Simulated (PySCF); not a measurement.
# C8H13BSi: what the fields show

```xyz
23

C     2.4160   -1.7379    2.0156
B     2.1509   -1.4792    0.4787
C     3.2331   -1.8679   -0.6065
C     0.8600   -0.8577    0.0404
C    -0.1975   -0.3665   -0.3103
C    -1.3865    0.2440   -0.7031
C    -2.5544   -0.2834   -1.1296
Si   -3.3993    1.3789   -1.3592
C    -1.6075    1.7484   -0.7198
C    -1.4370    2.4015    0.6427
H     1.5099   -1.7875    2.6151
H     2.9933   -2.6435    2.1901
H     3.0111   -0.9129    2.4098
H     4.2347   -1.9712   -0.1957
H     3.2726   -1.1662   -1.4370
H     2.9646   -2.8334   -1.0366
H    -2.7748   -1.3316   -1.2557
H    -3.6977    1.8235   -2.7204
H    -4.4747    1.7368   -0.4350
H    -0.9362    2.2354   -1.4326
H    -2.0937    1.9346    1.3746
H    -1.6815    3.4609    0.5897
H    -0.4099    2.3017    0.9948
```

Geometry: GFN2-xTB.

Level of theory: PBE0/pcSseg-1, SCF density, gas phase, non-relativistic in PySCF.

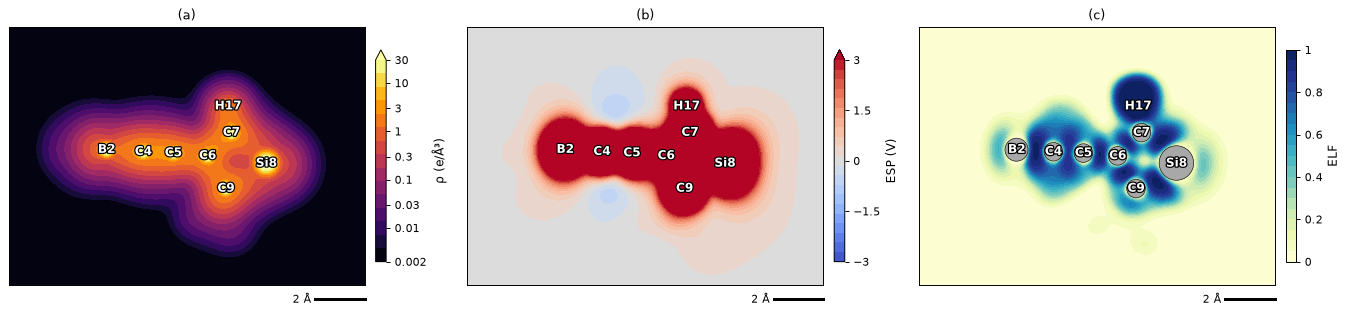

Figure 1. (a) electron density; (b) electrostatic potential; (c) electron localisation function on the plane of atoms C6, C7 and Si8. Grey discs cover the atomic cores in the ELF map.

> What do the fields say about this system?

The section cuts through B, C, Si and H sites. C–C (1.22 Å): the density is about 2.7 e/Å³ at the midpoint; the ELF peaks at about 0.85 between the atoms; a short, multiple covalent bond. C–B (1.50 Å): ρ is about 1.5 e/Å³ halfway; the ELF peaks at about 0.95 between the atoms, as expected for a covalent bond. C–Si (1.88 Å): the density is about 0.9 e/Å³ at the midpoint; the ELF peaks at about 0.95 between the atoms; localised, covalent bonding. C–H (1.08 Å): the density is about 2 e/Å³ at the midpoint; the ELF climbs to about 1 towards the hydrogen, as it does in any bond to H; a covalent bond by its length. C–C (1.35 Å): the density is about 2.2 e/Å³ at the midpoint; the ELF peaks at about 0.90 between the atoms: localised, covalent bonding. In this plane, outside the dense part of the molecule, the potential is most negative (−0.7 V) near C4.

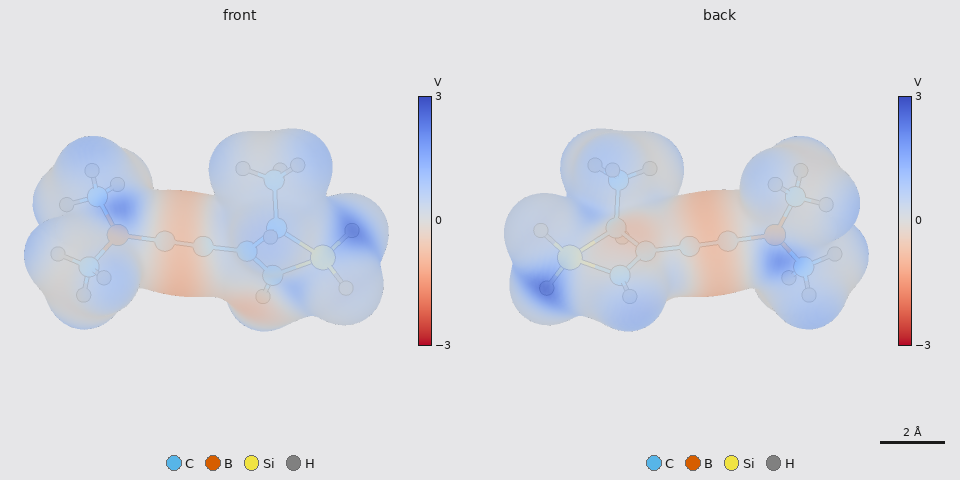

Figure 2. The molecular electrostatic potential painted on the density surface at 0.004 e/bohr³, seen from the front and from behind; the colour scale runs from red (negative) to blue (positive).

> Describe the electrostatic potential map.

The most negative region (about −0.8 V) lies over C4 and C5, the most positive (about +2.1 V) over Si8.

Timing: the PBE0/pcSseg-1 NMR shielding run behind this (23 atoms in its input) took 2.3 min on one thread of Arm Neoverse N1, with a peak memory of 1.1 GiB. The host was shared, so the time is rough.
